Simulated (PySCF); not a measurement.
B$_{6}$SiH$_{12}$: saddle-point search (part 2 of 2)

B$_{6}$SiH$_{12}$ (nido-B6H10 (SiH3 for H, site b on B)); PBE0-D3(BJ)/def2-SVP saddle search from the GFN2-xTB point and Hessian, gas phase (PySCF 2.14.0). The run did not end well.

Geometry of the input (Å):
```
B  -0.4956  -1.6183  0.3621
B  -1.3104  0.0153  -0.2183
B  0.7749  -0.7766  -1.9373
B  -0.1458  1.3421  0.0429
B  0.5866  -0.2780  -0.3958
B  0.2443  -2.0964  -0.9726
H  -0.3298  -1.9693  1.4754
H  -1.7323  0.9302  0.4631
H  1.4019  -0.6182  -2.9100
Si 0.4736  2.0286  1.7757
H  -0.3523  3.1464  2.2894
H  1.8473  2.5629  1.7626
H  0.4632  1.0642  2.8933
H  1.5258  -0.1689  0.3227
H  1.0549  -2.9408  -1.1057
H  -1.6832  -1.0521  0.3869
H  -1.8398  -0.0112  -1.2785
H  -0.2785  2.1382  -0.8186
H  -0.2047  -1.6982  -2.1373
```

### Trajectory as extended XYZ, continued
```
19
Properties=species:S:1:pos:R:3:forces:R:3 step=13 energy=-12114.11178
B    -0.6423   -1.7624    0.3913    0.0690   0.0730  -0.0470
B    -1.2855   -0.1236   -0.1039    0.0160  -0.1200  -0.1040
B     0.9844   -0.8631   -1.7757   -0.2030  -0.3100   0.1590
B    -0.0959    1.2288    0.0041   -0.2640   0.1640   0.1500
B     0.4425   -0.4511   -0.1433    0.2170  -0.2750   0.0200
B     0.0465   -1.9472   -1.1027    0.1500   0.3300  -0.1140
H    -0.5074   -2.3281    1.4393   -0.0040  -0.0210   0.0180
H    -1.5356    0.8869    0.6218    0.2400   0.1490  -0.1240
H     1.6413   -0.4236   -2.6668    0.0480  -0.0380  -0.0360
Si    0.5796    2.1689    1.6549   -0.0850   0.0000  -0.0130
H    -0.3697    3.2818    1.9980    0.0460   0.0120   0.0750
H     1.9333    2.7900    1.4938    0.0070  -0.0570  -0.0760
H     0.6392    1.2381    2.8259    0.0150   0.0100   0.0710
H     1.1956   -0.6729    0.7916   -0.1070   0.0440  -0.1890
H     1.2436   -2.2639   -1.5584   -0.0020  -0.0180   0.1040
H    -1.8536   -1.1704    0.5199   -0.0190   0.0290   0.0290
H    -1.8310   -0.1021   -1.1734   -0.0260  -0.0340  -0.0450
H    -0.2974    1.9015   -0.9840   -0.1420   0.0390   0.1250
H    -0.2873   -1.3877   -2.2324    0.0440   0.0240  -0.0030
19
Properties=species:S:1:pos:R:3:forces:R:3 step=14 energy=-12114.09166
B    -0.6440   -1.7702    0.3947    0.0360   0.1400  -0.1170
B    -1.2836   -0.1284   -0.1069   -0.1110  -0.1240  -0.0560
B     0.9654   -0.8687   -1.7753    0.1850   0.0390  -0.1730
B    -0.0863    1.2331    0.0035   -0.2720   0.0490   0.1570
B     0.4317   -0.4569   -0.1386    0.2710  -0.1370   0.0110
B     0.0660   -1.9478   -1.0886    0.0050  -0.0100   0.0120
H    -0.5329   -2.3258    1.4475    0.0370  -0.0570   0.0770
H    -1.5515    0.8589    0.6350    0.2220   0.1940  -0.1260
H     1.5927   -0.3983   -2.6783    0.0050  -0.0800   0.0800
Si    0.5867    2.1757    1.6531   -0.0270  -0.0570   0.0260
H    -0.3425    3.3004    1.9956   -0.0040   0.0570   0.0680
H     1.9500    2.7766    1.4927    0.0030  -0.0530  -0.0850
H     0.6367    1.2516    2.8306    0.0110   0.0060   0.0590
H     1.1833   -0.6732    0.7923   -0.0290   0.0440  -0.1050
H     1.2871   -2.2354   -1.5462   -0.1810  -0.0240   0.0830
H    -1.8633   -1.1992    0.4767   -0.0470   0.0610   0.0310
H    -1.8142   -0.0913   -1.1845   -0.0340  -0.0540  -0.0370
H    -0.2938    1.9047   -0.9837   -0.1390   0.0280   0.1130
H    -0.2876   -1.4057   -2.2195    0.0700  -0.0210  -0.0190
19
Properties=species:S:1:pos:R:3:forces:R:3 step=15 energy=-12114.06563
B    -0.6457   -1.7620    0.4096    0.1130   0.0420  -0.0150
B    -1.2852   -0.1225   -0.1153    0.3010  -0.1370  -0.1110
B     0.9704   -0.8561   -1.7637   -0.1120  -0.0920  -0.1080
B    -0.0817    1.2233   -0.0103   -0.1900   0.2000   0.1850
B     0.4638   -0.4627   -0.1190   -0.2030  -0.0940   0.0550
B     0.0753   -1.9526   -1.0669    0.1250   0.1430  -0.0670
H    -0.5689   -2.3208    1.4717    0.0350   0.0490  -0.0720
H    -1.5354    0.8898    0.6056    0.2000   0.1290  -0.1300
H     1.5325   -0.3522   -2.6981    0.0460  -0.2170   0.1940
Si    0.5861    2.1619    1.6472   -0.0590  -0.0330  -0.0390
H    -0.3774    3.2489    2.0228    0.0190   0.0400   0.0740
H     1.9281    2.8119    1.4863   -0.0170  -0.0760  -0.0710
H     0.6692    1.2035    2.7933    0.0250   0.0230   0.1000
H     1.2112   -0.6673    0.8212   -0.0690   0.0290  -0.1730
H     1.2764   -2.2431   -1.5463   -0.0130  -0.0750   0.0500
H    -1.8708   -1.1842    0.4572   -0.0270   0.0470   0.0770
H    -1.7827   -0.0909   -1.2074   -0.0870  -0.0490  -0.0230
H    -0.2639    1.8895   -1.0083   -0.1530   0.0090   0.1540
H    -0.3012   -1.4145   -2.1796    0.0680   0.0610  -0.0820
19
Properties=species:S:1:pos:R:3:forces:R:3 step=16 energy=-12114.08554
B    -0.6384   -1.7415    0.4175    0.0270  -0.0170  -0.0140
B    -1.2631   -0.1217   -0.1212   -0.1660   0.0520  -0.0490
B     0.9475   -0.8619   -1.7618    0.3910   0.1240  -0.4020
B    -0.0798    1.2339   -0.0225   -0.3150   0.1430   0.0890
B     0.4492   -0.4503   -0.1238    0.3250  -0.2060   0.0350
B     0.0699   -1.9396   -1.0689   -0.3200  -0.2360   0.1590
H    -0.5311   -2.2899    1.4771    0.0240  -0.0240   0.0260
H    -1.5076    0.9307    0.5554    0.1830   0.0870  -0.0900
H     1.5702   -0.3968   -2.6676    0.0400  -0.0610   0.0340
Si    0.5731    2.1443    1.6471   -0.0380   0.0120   0.0490
H    -0.4226    3.1936    2.0552    0.0680   0.0210   0.0710
H     1.9006    2.8266    1.4984   -0.0270  -0.0630  -0.0520
H     0.6811    1.1501    2.7639    0.0180   0.0660   0.0750
H     1.2076   -0.6556    0.8075   -0.0820   0.0360  -0.1800
H     1.2505   -2.2609   -1.5597   -0.0780   0.0330   0.1060
H    -1.8570   -1.1456    0.5196    0.0160   0.0480  -0.0020
H    -1.7869   -0.1222   -1.2014   -0.0580  -0.0110  -0.0310
H    -0.2475    1.8925   -1.0275   -0.1420   0.0310   0.1540
H    -0.3158   -1.3856   -2.1874    0.1310  -0.0340   0.0230
19
Properties=species:S:1:pos:R:3:forces:R:3 step=17 energy=-12114.07265
B    -0.6445   -1.7597    0.4082    0.0970   0.0390  -0.0490
B    -1.2804   -0.1198   -0.1095    0.1970  -0.1350  -0.1010
B     0.9673   -0.8657   -1.7699   -0.0440  -0.0410  -0.1100
B    -0.0702    1.2293   -0.0130   -0.2050   0.0840   0.1690
B     0.4585   -0.4650   -0.1261   -0.1100  -0.0090   0.0280
B     0.0666   -1.9501   -1.0746    0.0060   0.0810  -0.0110
H    -0.5511   -2.3178    1.4673    0.0220   0.0180  -0.0350
H    -1.5367    0.8876    0.6108    0.2110   0.1490  -0.1220
H     1.5541   -0.3738   -2.6911    0.0480  -0.1670   0.1240
Si    0.5838    2.1659    1.6484   -0.0590  -0.0430   0.0000
H    -0.3925    3.2421    2.0200    0.0170   0.0520   0.0720
H     1.9215    2.8240    1.5021    0.0090  -0.0520  -0.0840
H     0.6679    1.2091    2.7956    0.0170   0.0110   0.0960
H     1.2056   -0.6722    0.8109   -0.0340   0.0280  -0.1370
H     1.2611   -2.2499   -1.5533    0.0300  -0.0900   0.0500
H    -1.8651   -1.1794    0.4735   -0.0340   0.0540   0.0610
H    -1.7872   -0.0925   -1.1971   -0.0800  -0.0390  -0.0360
H    -0.2554    1.8950   -1.0098   -0.1550   0.0140   0.1360
H    -0.3032   -1.4073   -2.1923    0.0660   0.0450  -0.0500
19
Properties=species:S:1:pos:R:3:forces:R:3 step=18 energy=-12114.05104
B    -0.6481   -1.7660    0.4015    0.0480   0.0260  -0.0360
B    -1.2792   -0.1258   -0.1039   -0.0490  -0.0810  -0.0880
B     0.9559   -0.8693   -1.7706    0.1940   0.2100  -0.3290
B    -0.0526    1.2271   -0.0033   -0.2480   0.1130   0.1180
B     0.4436   -0.4637   -0.1239    0.1620  -0.1750   0.0840
B     0.0812   -1.9496   -1.0737   -0.2750  -0.1260   0.1180
H    -0.5696   -2.3263    1.4605    0.0470   0.0110  -0.0320
H    -1.5538    0.8581    0.6348    0.2120   0.1550  -0.1300
H     1.5382   -0.3675   -2.6881    0.0710  -0.1450   0.1230
Si    0.5933    2.1769    1.6521   -0.0540  -0.0200   0.0150
H    -0.3862    3.2585    2.0032    0.0320   0.0330   0.0770
H     1.9303    2.8367    1.4920   -0.0100  -0.0600  -0.0760
H     0.6841    1.2388    2.8149    0.0110   0.0170   0.0780
H     1.1926   -0.6803    0.8122   -0.0580   0.0450  -0.1560
H     1.2714   -2.2456   -1.5547    0.0510  -0.0670   0.0510
H    -1.8775   -1.2053    0.4402    0.0050   0.0790   0.0510
H    -1.7781   -0.0778   -1.1970   -0.0590  -0.0540  -0.0090
H    -0.2504    1.8934   -0.9974   -0.1380   0.0220   0.1310
H    -0.2953   -1.4124   -2.1988    0.0590   0.0160   0.0110
19
Properties=species:S:1:pos:R:3:forces:R:3 step=19 energy=-12114.05874
B    -0.6433   -1.7679    0.3984    0.0050  -0.0330   0.0090
B    -1.2835   -0.1312   -0.0994    0.0760  -0.0200  -0.0790
B     0.9543   -0.8675   -1.7765    0.1240   0.0860  -0.1920
B    -0.0543    1.2240    0.0039   -0.2440   0.0300   0.1230
B     0.4455   -0.4711   -0.1270    0.0280  -0.0080   0.0080
B     0.0729   -1.9511   -1.0820   -0.0990  -0.0630   0.0410
H    -0.5519   -2.3298    1.4551    0.0250   0.0020  -0.0280
H    -1.5508    0.8580    0.6382    0.2120   0.1320  -0.1320
H     1.5423   -0.3720   -2.6897    0.0880  -0.0940   0.0570
Si    0.5915    2.1809    1.6557   -0.0890  -0.0110   0.0230
H    -0.3766    3.2841    1.9776    0.0530   0.0130   0.0740
H     1.9404    2.8158    1.5028   -0.0010  -0.0530  -0.0810
H     0.6533    1.2620    2.8359    0.0100   0.0110   0.0700
H     1.1923   -0.6889    0.8056   -0.0020   0.0290  -0.1000
H     1.2750   -2.2371   -1.5639   -0.0380  -0.0860   0.0670
H    -1.8760   -1.2090    0.4480    0.0160   0.0630   0.0650
H    -1.7848   -0.0844   -1.1902   -0.0670  -0.0410  -0.0320
H    -0.2469    1.8941   -0.9878   -0.1540   0.0240   0.1100
H    -0.2994   -1.4090   -2.2049    0.0570   0.0190  -0.0060
19
Properties=species:S:1:pos:R:3:forces:R:3 step=20 energy=-12114.07004
B    -0.6320   -1.7614    0.4023    0.0180  -0.0300   0.0320
B    -1.2760   -0.1275   -0.0946   -0.0810  -0.0380  -0.0770
B     0.9601   -0.8724   -1.7790    0.2120   0.2350  -0.3340
B    -0.0556    1.2261   -0.0076   -0.2670   0.1340   0.1230
B     0.4456   -0.4587   -0.1360    0.2190  -0.2050   0.0370
B     0.0639   -1.9418   -1.0915   -0.2740  -0.0930   0.1560
H    -0.5167   -2.3312    1.4552    0.0020   0.0290  -0.0730
H    -1.5365    0.8778    0.6279    0.2300   0.1120  -0.1400
H     1.5662   -0.3842   -2.6885    0.0380  -0.1340   0.1150
Si    0.5802    2.1728    1.6521   -0.0650   0.0140   0.0180
H    -0.3809    3.2842    1.9663    0.0550   0.0180   0.0750
H     1.9401    2.7916    1.5275   -0.0100  -0.0560  -0.0730
H     0.6051    1.2441    2.8257    0.0200   0.0090   0.0800
H     1.1944   -0.6921    0.7964   -0.0580   0.0620  -0.1440
H     1.2547   -2.2478   -1.5683    0.0340  -0.0680   0.0490
H    -1.8586   -1.1841    0.5015    0.0400   0.0530   0.0330
H    -1.8025   -0.1009   -1.1746   -0.0360  -0.0310  -0.0310
H    -0.2478    1.8961   -1.0005   -0.1520   0.0100   0.1290
H    -0.3037   -1.3908   -2.2145    0.0760  -0.0190   0.0240
19
Properties=species:S:1:pos:R:3:forces:R:3 step=21 energy=-12114.06522
B    -0.6259   -1.7698    0.4042    0.0960   0.0300  -0.0750
B    -1.2669   -0.1266   -0.0874    0.0080  -0.1070  -0.0860
B     0.9571   -0.8744   -1.7882    0.1550   0.2030  -0.2840
B    -0.0453    1.2233   -0.0053   -0.2290   0.0700   0.1220
B     0.4585   -0.4693   -0.1409    0.0360  -0.0500   0.0370
B     0.0554   -1.9404   -1.1006   -0.2820  -0.1330   0.2400
H    -0.5025   -2.3453    1.4526   -0.0060   0.0300  -0.0670
H    -1.5212    0.8804    0.6332    0.2260   0.1210  -0.1320
H     1.5571   -0.3877   -2.7000    0.0570  -0.1110   0.0710
Si    0.5716    2.1815    1.6559   -0.0560  -0.0170   0.0560
H    -0.3842    3.3078    1.9333    0.0580   0.0120   0.0700
H     1.9422    2.7813    1.5620   -0.0110  -0.0550  -0.0780
H     0.5516    1.2678    2.8446    0.0240   0.0280   0.0440
H     1.2061   -0.7027    0.7880   -0.0050   0.0410  -0.0950
H     1.2408   -2.2484   -1.5912    0.0550  -0.1080   0.0520
H    -1.8430   -1.1801    0.5181   -0.0040   0.0550   0.0380
H    -1.7981   -0.1024   -1.1644   -0.0500  -0.0290  -0.0350
H    -0.2315    1.8924   -1.0006   -0.1620   0.0010   0.1360
H    -0.3218   -1.3876   -2.2132    0.0910   0.0180  -0.0150
19
Properties=species:S:1:pos:R:3:forces:R:3 step=22 energy=-12114.06876
B    -0.6275   -1.7594    0.4059    0.0740  -0.0260   0.0380
B    -1.2582   -0.1194   -0.0905    0.1620   0.0160  -0.0840
B     0.9441   -0.8970   -1.8007    0.2990   0.2570  -0.3460
B    -0.0327    1.2200   -0.0049   -0.2140   0.0680   0.1210
B     0.4707   -0.4773   -0.1549   -0.1030   0.0050   0.1010
B     0.0380   -1.9484   -1.1004   -0.2290  -0.1330   0.1740
H    -0.4993   -2.3322    1.4561   -0.0160   0.0440  -0.0780
H    -1.4717    0.9154    0.6189    0.1850   0.0490  -0.1540
H     1.5632   -0.4234   -2.7072    0.0020  -0.1090   0.0590
Si    0.5658    2.1804    1.6657   -0.0820   0.0020   0.0040
H    -0.4467    3.2561    1.9500    0.0740   0.0120   0.0740
H     1.9058    2.8500    1.5988   -0.0160  -0.0770  -0.0970
H     0.5727    1.2518    2.8392    0.0310   0.0010   0.0920
H     1.2264   -0.7104    0.7670   -0.0120   0.0270  -0.0950
H     1.2255   -2.2602   -1.6028   -0.0170  -0.1600   0.0860
H    -1.8394   -1.1499    0.5396    0.0130   0.0270   0.0360
H    -1.8003   -0.0923   -1.1612   -0.0500  -0.0320  -0.0450
H    -0.2003    1.8898   -1.0028   -0.1810   0.0190   0.1390
H    -0.3363   -1.3936   -2.2158    0.0810   0.0100  -0.0250
19
Properties=species:S:1:pos:R:3:forces:R:3 step=23 energy=-12114.08697
B    -0.6287   -1.7505    0.4149    0.1190  -0.0340  -0.0960
B    -1.2195   -0.1107   -0.1158   -0.0840  -0.0600  -0.0930
B     0.9476   -0.9153   -1.8086    0.1170   0.2420  -0.2920
B    -0.0418    1.2223    0.0073   -0.0990   0.0360   0.1340
B     0.4856   -0.4891   -0.1578    0.1380   0.1350   0.1140
B     0.0316   -1.9512   -1.0974   -0.4500  -0.2080   0.3130
H    -0.5090   -2.3119    1.4701    0.0030   0.0300  -0.0430
H    -1.4145    0.9513    0.5716    0.0890   0.0820  -0.0750
H     1.5341   -0.4459   -2.7373    0.0760  -0.1250   0.0620
Si    0.5506    2.1740    1.6833   -0.0090   0.0390   0.0500
H    -0.5038    3.2048    1.9887    0.0860   0.0020   0.0720
H     1.8604    2.9072    1.6073   -0.0650  -0.1180  -0.0890
H     0.6090    1.2398    2.8547    0.0280   0.0250   0.0400
H     1.2519   -0.7158    0.7602   -0.0560   0.0470  -0.1660
H     1.1911   -2.2921   -1.6048    0.1720  -0.1880   0.0110
H    -1.8283   -1.1228    0.5367    0.0100   0.0590  -0.0050
H    -1.7692   -0.0884   -1.1824   -0.0630  -0.0220  -0.0250
H    -0.1844    1.8992   -0.9882   -0.1700   0.0350   0.1210
H    -0.3627   -1.4049   -2.2025    0.1580   0.0230  -0.0340
19
Properties=species:S:1:pos:R:3:forces:R:3 step=24 energy=-12114.09512
B    -0.6352   -1.7625    0.4088    0.0930   0.0200  -0.0190
B    -1.2073   -0.1196   -0.1342    0.0380   0.0390  -0.0640
B     0.9304   -0.9328   -1.8164    0.3600   0.4170  -0.5640
B    -0.0541    1.2089    0.0475    0.0280   0.1390   0.0170
B     0.4994   -0.4985   -0.1608   -0.0170  -0.0590   0.1620
B     0.0334   -1.9710   -1.0924   -0.4500  -0.1770   0.1960
H    -0.5364   -2.3173    1.4710    0.0240   0.0600  -0.0690
H    -1.3791    0.9582    0.5585   -0.1030  -0.0110   0.0000
H     1.5094   -0.4469   -2.7507   -0.0080  -0.2240   0.1870
Si    0.5446    2.1883    1.7087    0.0180  -0.0330   0.0310
H    -0.5139    3.2183    1.9942    0.0580   0.0110   0.0780
H     1.8424    2.9370    1.5875   -0.0610  -0.1280  -0.0760
H     0.6340    1.2971    2.9139    0.0210   0.0340  -0.0060
H     1.2813   -0.7229    0.7420   -0.0540   0.0400  -0.1370
H     1.1879   -2.3131   -1.6228    0.1060  -0.1380   0.0700
H    -1.8378   -1.1332    0.4930    0.0100   0.0140   0.0380
H    -1.7490   -0.0746   -1.2035   -0.0800  -0.0270  -0.0260
H    -0.1834    1.9018   -0.9394   -0.1530   0.0410   0.1170
H    -0.3667   -1.4171   -2.2049    0.1690  -0.0180   0.0660
```

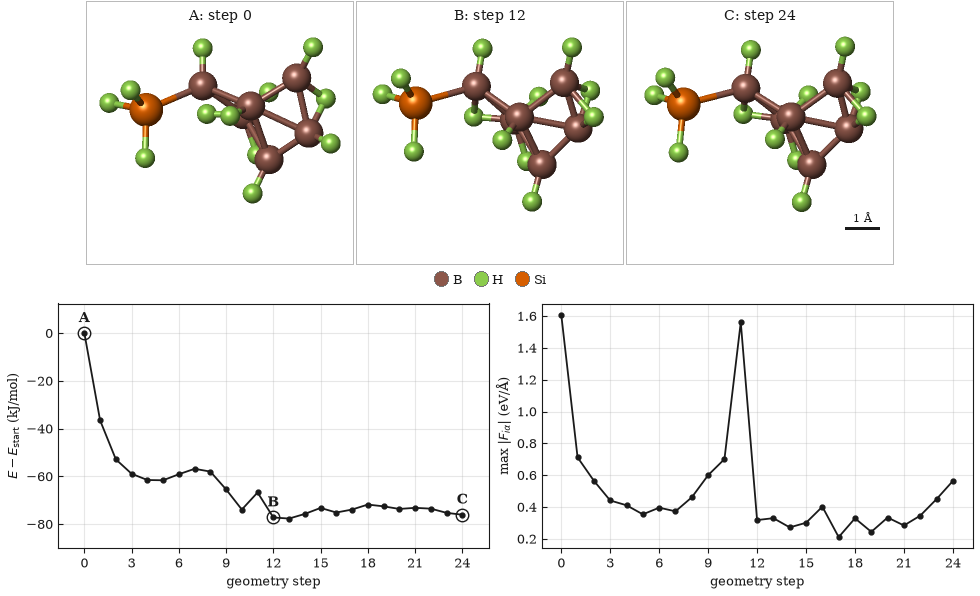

Figure 1. Frames of the saddle-point search (ball-and-stick view, seen at a tilt) above the curves, on which the letters mark them (steps are counted from 0).

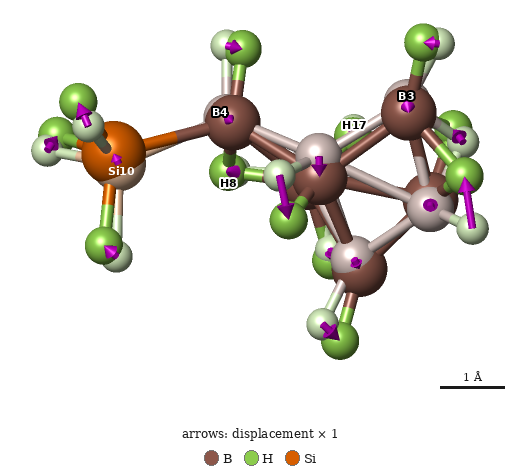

Figure 2. Start (faint) and end (solid) with the displacements as pink arrows, at true length (ball-and-stick view, seen at a tilt). The two geometries are laid on each other by the best rigid fit. The relaxation stopped without meeting its thresholds, so the last structure isn't shown to be converged. After 24 geometry steps the energy has fallen by 76.0 kJ/mol. Largest force component: 1.6 eV/Å at the start, 0.56 eV/Å at the end. H15 moves most after the best rigid fit: 0.83 Å. Largest moves by element: H 0.83 Å, B 0.33 Å, Si 0.19 Å. Among the contacts that change: B3–H15 2.335 → 1.417 Å, B4–H8 1.692 → 1.442 Å, B2–B5 1.928 → 1.748 Å, B3–B6 1.719 → 1.551 Å. Among the angles that change: B3–B6–H15 105.9° → 58.6°, B5–B6–H15 125.8° → 101.2°, H15–B6–H19 110.7° → 92.0°. (Atoms are counted from 1 in the order of the input.)

### What the run reported

| quantity | value |
| --- | --- |
| outcome | not converged |
| total energy | −445.184788 hartree |
| wall time | 5.8 min |
| peak memory | 0.65 GiB |

The run did not converge. At least one of its steps failed, so the values that rest on that step are not results.

Hardware: one thread of Intel Xeon Platinum 8581C. The host was shared with other jobs.
